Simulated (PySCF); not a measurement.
**P2H4 (diphosphine) at CCSD(T)/STO-6G**

What is the vertical ionisation energy of P2H4 (diphosphine) at CCSD(T)/STO-6G? 

The calculation is run with PySCF 2.14.0.

6 further runs of the same task are left out: 6 set aside as unsound or not needed.

### Step 1. The system as given

P2H4 has 6 atoms, charge 0, and is taken as a singlet. SMILES: `PP`. Geometry: relaxed at PBE0-D4/def2-TZVP. This is one conformer, not always the lowest.

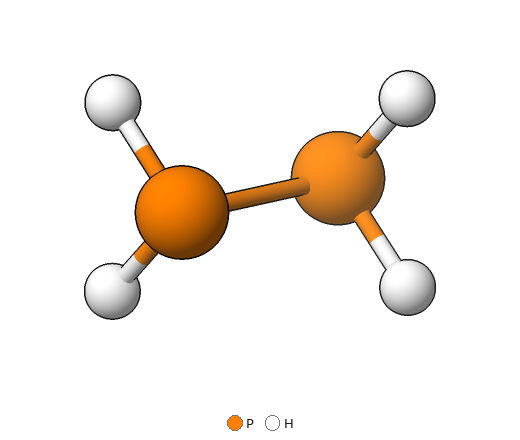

Viewed from a chosen angle; phosphorus orange, hydrogen white.

### Step 2. A single-point energy at CCSD(T)/STO-6G

calc.py reads:

```python
from pyscf import gto, cc

system = gto.Mole()
system.atom = '''
P      0.365100    -1.048800    -0.082300
P     -0.365200     1.049100     0.078100
H     -0.497000    -1.521600     0.945000
H     -0.572100    -1.392900    -1.094900
H      0.502800     1.524600    -0.942900
H      0.566400     1.389600     1.097000
'''
system.verbose = 4
system.max_memory = 1860
system.basis = 'sto-6g'
system.build()

mf = system.RHF()
mf.conv_tol = 1e-10
mf.kernel()
if not mf.converged:
    mf = mf.newton().run(mf.mo_coeff, mf.mo_occ)

mycc = cc.CCSD(mf, frozen=10)
mycc.kernel()
e_t = mycc.ccsd_t()
e_final = mycc.e_tot + e_t
print(f'total energy: {e_final:.8f} hartree')
```

On the command line:

```sh
$ OMP_NUM_THREADS=1 python calc.py
```

What it wrote:

```text
PySCF version 2.14.0

[INPUT] num. atoms = 6
[INPUT] num. electrons = 34
[INPUT] charge = 0
[INPUT] spin (= nelec alpha-beta = 2S) = 0
[INPUT] symmetry False subgroup None
[INPUT] Mole.unit = angstrom
[INPUT] Symbol           X                Y                Z      unit          X                Y                Z       unit  Magmom
[INPUT]  1 P      0.365100000000  -1.048800000000  -0.082300000000 AA    0.689939008079  -1.981944759444  -0.155524460052 Bohr   0.0
[INPUT]  2 P     -0.365200000000   1.049100000000   0.078100000000 AA   -0.690127980691   1.982511677281   0.147587610329 Bohr   0.0
[INPUT]  3 H     -0.497000000000  -1.521600000000   0.945000000000 AA   -0.939193883909  -2.875407271138   1.785791187714 Bohr   0.0
[INPUT]  4 H     -0.572100000000  -1.392900000000  -1.094900000000 AA   -1.081112315864  -2.632199518907  -2.069061133786 Bohr   0.0
[INPUT]  5 H      0.502800000000   1.524600000000  -0.942900000000 AA    0.950154295431   2.881076449512  -1.781822762852 Bohr   0.0
[INPUT]  6 H      0.566400000000   1.389600000000   1.097000000000 AA    1.070340876954   2.625963422696   2.073029558648 Bohr   0.0

nuclear repulsion = 88.6190539750159
number of shells = 14
number of NR pGTOs = 132
number of NR cGTOs = 22
basis = sto-6g
ecp = {}

******** <class 'pyscf.scf.hf.RHF'> ********
method = RHF
initial guess = minao
damping factor = 0
level_shift factor = 0
DIIS = <class 'pyscf.scf.diis.CDIIS'>
diis_start_cycle = 1
diis_space = 8
diis_damp = 0
SCF conv_tol = 1e-10
SCF conv_tol_grad = None
SCF max_cycles = 50
direct_scf = True
direct_scf_tol = 1e-13
Set gradient conv threshold to 1e-05
Initial guess from minao.
init E= -680.857008879995
  HOMO = -0.200813450846933  LUMO = 0.212903645999441  gap/eV = 11.25782
cycle= 1 E= -681.385591592801  delta_E= -0.529  |g|= 0.126  |ddm|= 2.69
  HOMO = -0.22023447091512  LUMO = 0.36826664939223  gap/eV = 16.01393
cycle= 2 E= -681.393882856539  delta_E= -0.00829  |g|= 0.0232  |ddm|= 0.245
  HOMO = -0.240373346716786  LUMO = 0.35006365564716  gap/eV = 16.06661
cycle= 3 E= -681.3942807906  delta_E= -0.000398  |g|= 0.00704  |ddm|= 0.0663
  HOMO = -0.240536075121774  LUMO = 0.351910268540039  gap/eV = 16.12129
cycle= 4 E= -681.394326639117  delta_E= -4.58e-05  |g|= 0.000805  |ddm|= 0.0301
  HOMO = -0.240533925835779  LUMO = 0.352123797887432  gap/eV = 16.12704
cycle= 5 E= -681.394327236407  delta_E= -5.97e-07  |g|= 9.68e-05  |ddm|= 0.0036
  HOMO = -0.240571461446077  LUMO = 0.352106825444576  gap/eV = 16.12760
cycle= 6 E= -681.394327245104  delta_E= -8.7e-09  |g|= 1.61e-05  |ddm|= 0.000389
  HOMO = -0.240572499726963  LUMO = 0.352107437158347  gap/eV = 16.12764
cycle= 7 E= -681.394327245356  delta_E= -2.52e-10  |g|= 7.43e-07  |ddm|= 6.19e-05
  HOMO = -0.240572867624449  LUMO = 0.352107443838084  gap/eV = 16.12765
cycle= 8 E= -681.394327245356  delta_E= -3.41e-13  |g|= 6.52e-08  |ddm|= 2.69e-06
  HOMO = -0.240572866835905  LUMO = 0.352107428696849  gap/eV = 16.12765
Extra cycle  E= -681.394327245356  delta_E= -1.14e-13  |g|= 1.48e-08  |ddm|= 1.77e-07
converged SCF energy = -681.394327245356

******** <class 'pyscf.cc.ccsd.CCSD'> ********
CC2 = 0
CCSD nocc = 7, nmo = 12
frozen orbitals 10
max_cycle = 50
direct = 0
conv_tol = 1e-07
conv_tol_normt = 1e-05
diis_space = 6
diis_start_cycle = 0
diis_start_energy_diff = 1e+09
Init t2, MP2 energy = -681.471464239084  E_corr(MP2) -0.0771369937276253
Init E_corr(CCSD) = -0.0771369937276256
cycle = 1  E_corr(CCSD) = -0.0994041922616685  dE = -0.0222671985  norm(t1,t2) = 0.0527096
cycle = 2  E_corr(CCSD) = -0.107035410338247  dE = -0.00763121808  norm(t1,t2) = 0.0207774
cycle = 3  E_corr(CCSD) = -0.111977857927569  dE = -0.00494244759  norm(t1,t2) = 0.00915765
cycle = 4  E_corr(CCSD) = -0.112030137572231  dE = -5.22796447e-05  norm(t1,t2) = 0.00159263
cycle = 5  E_corr(CCSD) = -0.112006189991984  dE = 2.39475802e-05  norm(t1,t2) = 0.000231487
cycle = 6  E_corr(CCSD) = -0.112006999640148  dE = -8.09648164e-07  norm(t1,t2) = 6.78139e-05
cycle = 7  E_corr(CCSD) = -0.112005850979522  dE = 1.14866063e-06  norm(t1,t2) = 2.09433e-05
cycle = 8  E_corr(CCSD) = -0.112006113653793  dE = -2.62674271e-07  norm(t1,t2) = 4.34248e-06
cycle = 9  E_corr(CCSD) = -0.112006047554852  dE = 6.60989408e-08  norm(t1,t2) = 1.00025e-06
CCSD converged
E(CCSD) = -681.5063332929112  E_corr = -0.1120060475548525
CCSD(T) correction = -0.000455809667619392
total energy: -681.50678910 hartree
```

Run time: 1.3 s. Hardware: 1 thread of Arm Neoverse V1, shared host; peak memory 0.12 GiB.

### Step 3. The doublet cation at the same level

geometry.xyz reads:

```xyz
6

P      0.365100    -1.048800    -0.082300
P     -0.365200     1.049100     0.078100
H     -0.497000    -1.521600     0.945000
H     -0.572100    -1.392900    -1.094900
H      0.502800     1.524600    -0.942900
H      0.566400     1.389600     1.097000
```

input.py reads:

```python
from pyscf import gto, scf, cc

mol = gto.M(
    atom='geometry.xyz',
    basis='sto-6g',
    verbose=3,
    charge=1,
    spin=1,
    max_memory=1860,
)

mf = scf.UHF(mol)
mf.conv_tol = 1e-10
mf.kernel()
if not mf.converged:
    mf = mf.newton().run(mf.mo_coeff, mf.mo_occ)

mycc = cc.CCSD(mf, frozen=10)
mycc.kernel()
e_t = mycc.ccsd_t()
e_final = mycc.e_tot + e_t
print('Final energy', e_final)
```

On the command line:

```sh
$ OMP_NUM_THREADS=1 python input.py
```

What it wrote:

```text
converged SCF energy = -681.182653749265  <S^2> = 0.81050355  2S+1 = 2.0596151
E(UCCSD) = -681.299997411675  E_corr = -0.1173436624096361
UCCSD(T) correction = -0.00115405828977321
Final energy -681.3011514699648
```

It took 1.2 s on 1 thread of Arm Neoverse V1, shared host; peak memory 0.1 GiB.

### Step 4. Summary of results

At CCSD(T)/STO-6G, 10 core orbitals frozen:

| quantity | value |
| --- | --- |
| singlet P2H4: total energy | -681.50679 Eh |
| singlet P2H4: dipole moment (Hartree–Fock density) | 0.00 D |
| singlet P2H4: HOMO energy (Hartree–Fock orbitals) | -6.55 eV |
| singlet P2H4: LUMO energy (Hartree–Fock orbitals) | 9.58 eV |
| singlet P2H4: HOMO–LUMO gap (Hartree–Fock orbitals) | 16.13 eV |
| singlet P2H4: correlation energy (10 core orbitals frozen) | -112.5 mEh |
| singlet P2H4: (T) correction | -0.46 mEh |
| singlet P2H4: T1 diagnostic | 0.007 |
| doublet cation: total energy | -681.30115 Eh |
| doublet cation: HOMO energy (Hartree–Fock orbitals) (highest over α and β) | -15.49 eV |
| doublet cation: LUMO energy (Hartree–Fock orbitals) (lowest over α and β) | -4.92 eV |
| doublet cation: correlation energy (10 core orbitals frozen) | -118.5 mEh |
| doublet cation: (T) correction | -1.15 mEh |
| doublet cation: ⟨S²⟩ of the reference determinant | 0.811 |
| doublet cation: T1 diagnostic | 0.026 |
| vertical ionisation energy (to the doublet cation) | 5.596 eV |

In words: The vertical ionisation energy comes to 5.60 eV (129 kcal/mol). In a minimal basis such a difference can be off by several eV, whatever the method. Mulliken charges (singlet P2H4) of the mean-field density run from -0.13 on H3 to +0.25 on P1; they depend strongly on the basis. The triples (singlet P2H4) make up 0.4 % of the correlation energy. Mulliken charges (doublet cation) of the mean-field density run from -0.01 on H3 to +0.53 on P1. The triples (doublet cation) make up 1.0 % of the correlation energy.
